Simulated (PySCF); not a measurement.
**C2N2O2Os (charge +2): density, localisation and related maps**

Input

```
mol = gto.M(atom='''
Os    -0.00000     0.00000     0.17788
O      0.98835     0.98835     1.12171
O     -0.98835    -0.98835     1.12171
C      1.12403    -1.12403    -0.95678
N      1.77735    -1.77735    -1.73061
C     -1.12403     1.12403    -0.95678
N     -1.77735     1.77735    -1.73061''',
    basis={'Os': 'def2-SVP', 'O': 'def2-SVP', 'C': 'def2-SVP', 'N': 'def2-SVP'},
    ecp={'Os': 'def2-SVP'},
    charge=2, spin=0)
mf = dft.RKS(mol, xc='B88,P86')
mf.grids.atom_grid = (75, 302)  # f atoms: at least (60, 302), unpruned
mf = mf.density_fit()  # Os def2-universal-JKFIT, O def2-universal-JKFIT, C def2-universal-JKFIT, N def2-universal-JKFIT
mf.conv_tol = 1e-09; mf.max_cycle = 55
mf.kernel(dm0)
```

Command:

```sh
OMP_NUM_THREADS=2 python run.py
```

Core potentials replace the inner electrons of Os.

All numbers below come from RKS BP86, Os def2-SVP with ECP60, O def2-SVP, C def2-SVP, N def2-SVP; non-relativistic Hamiltonian with scalar-relativistic core potentials where named; density fitting in PySCF 2.14.0.

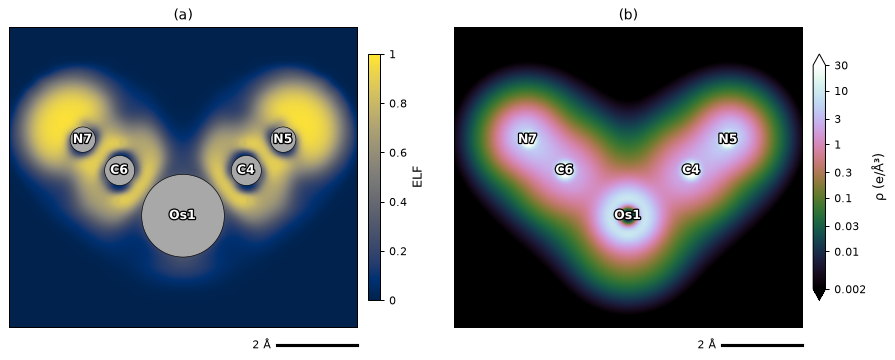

Figure 1. (a) ELF; (b) electron density on the plane of atoms C4, Os1 and C6. Grey discs cover the atomic cores in the ELF map.

Question: What do the fields say about this system?

Answer:
- The plane passes through Os, C and N nuclei.
- C–N (1.21 Å): ρ is about 3.2 e/Å³ halfway; the ELF peaks at about 0.85 between the atoms; a short, multiple covalent bond.
- C–Os (1.95 Å): ρ at the midpoint is about 1.2 e/Å³; the ELF peaks at about 0.85 in the valence shell of C, 0.7 Å from its nucleus, and is about 0.45 at the midpoint.
- The ELF also peaks beside N7 and N5, away from the bonds: lone-pair regions.

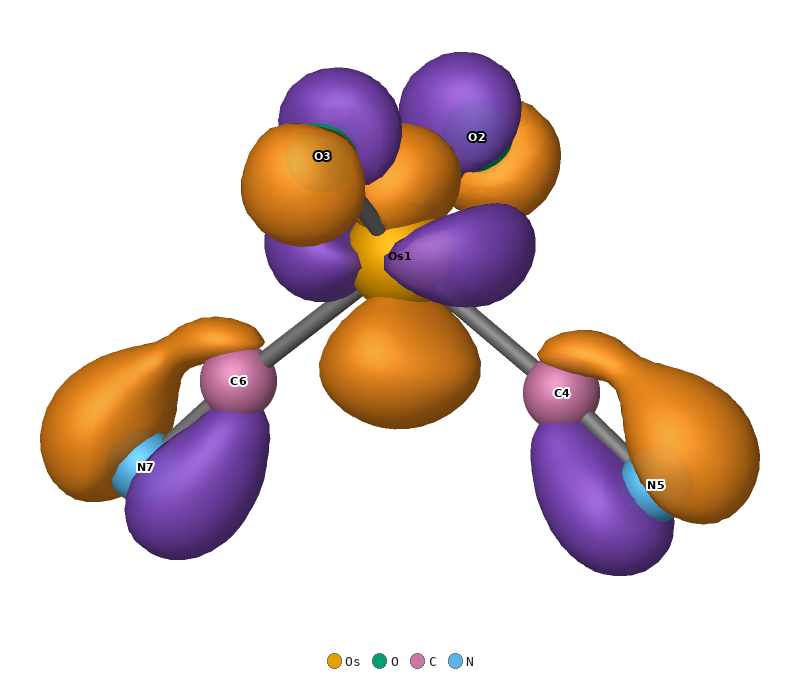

Figure 2. The LUMO at ±0.15 Å⁻³ᐟ² (orange and purple are the two phases), seen at a tilt.

Question: What is the character of this orbital?

Answer: It lies mainly on Os1 (about 35 %), N5 (about 15 %), N7 (about 15 %), O2 (about 10 %), O3 (about 10 %), C4 (about 5 %) and C6 (about 5 %). Its energy is −19.60 eV.

Cost: the PySCF run behind this (7 atoms in its input) took 16 s of wall time on 2 threads of Arm Neoverse V2. The host was shared with other jobs, which can slow a run.
